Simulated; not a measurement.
## Run report: CH$_{5}$FOSi (charge +1), single-point calculation

The run: single-point calculation of CH$_{5}$FOSi, charge +1, multiplicity 2. Method and program: PBE0/def2-SVP, UKS, dispersion D4.

The geometry was optimised with B3LYP/def2-SVP.

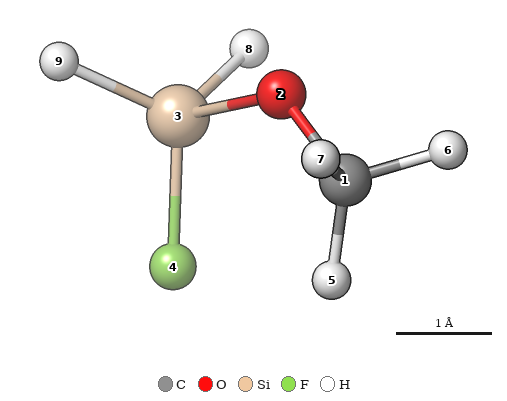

The structure (ball-and-stick view, seen at a tilt; atoms are numbered from 1 in the order of the input).

### Key numbers

| quantity | value |
| --- | --- |
| outcome | converged |
| total energy | −504.775883 hartree |
| SCF energy | −504.772306 hartree |
| dispersion energy | −0.003576 hartree |
| basis functions | 85 |
| ⟨S²⟩ | 0.755 |
| SCF solution under orbital rotations | stable |
| hardware | 1 thread of Arm Neoverse N1, 24 GiB of memory available, shared host |
| wall time | 7.8 s |
| peak memory | 0.2 GiB |

### Input
```yaml
crystal:
  periodic: [false, false, false]
  atoms:
    - {symbol: C, position_ang: [-0.206186, 1.137906, -0.732868]}
    - {symbol: O, position_ang: [-0.376462, 0.376554, 0.390542]}
    - {symbol: Si, position_ang: [0.228474, -1.239194, 0.814012]}
    - {symbol: F, position_ang: [1.080828, -1.688494, -0.460352]}
    - {symbol: H, position_ang: [0.407836, 0.676693, -1.518294]}
    - {symbol: H, position_ang: [-1.228436, 1.449312, -1.082797]}
    - {symbol: H, position_ang: [0.171039, 2.143647, -0.398967]}
    - {symbol: H, position_ang: [-1.041276, -1.978761, 0.971832]}
    - {symbol: H, position_ang: [1.052585, -0.923862, 1.999691]}
basis:
  gaussian: {orbitals: def2-SVP}
total_charge: 1
magnetization: {spin_polarized: true, initial_magnetization: 1}
hamiltonian: {xc: pbe0, dispersion: d4}
```

Launched with:
```bash
dft run molecule.yaml --threads 1 --pin off --max-ram 3480MiB --events-out events.jsonl --progress --plain --runs-dir runs
```

### Output
```
Functional definition: PBE0
  name "PBE0"
  parameter a = 0.25
  parameter kappa = 0.804
  parameter beta = 0.06672455060314922
  exchange = (1 - a)*pbe_x(kappa = kappa, mu = beta*pi^2/3) + a*exact_x
  correlation = pbe_c(beta = beta)
827 factors; integrals over basis functions are off by at most 1.1e-3 eV
mean field evaluation 1: about -13719.3150 eV, gradient 6.0e1 eV
mean field evaluation 2: about -13623.2012 eV, gradient 1.4e2 eV
mean field evaluation 4: about -13733.3785 eV, gradient 2.4e1 eV
mean field evaluation 8: about -13735.4287 eV, gradient 6.5e-1 eV
mean field evaluation 16: about -13735.5542 eV, gradient 1.1e-3 eV
mean field -13735.55416671 eV, -504.7723053334 hartree, gradient 3.7e-5 eV, S^2 0.755020; 2 other end points of the search recorded, 0 dependent functions left out
reference -13735.55419000 eV, -504.7723061896 hartree; 21, 20 occupied and 64, 65 virtual orbitals, 827 factors
Total energy: -13735.65151142 eV, -504.7758826858 hartree
```
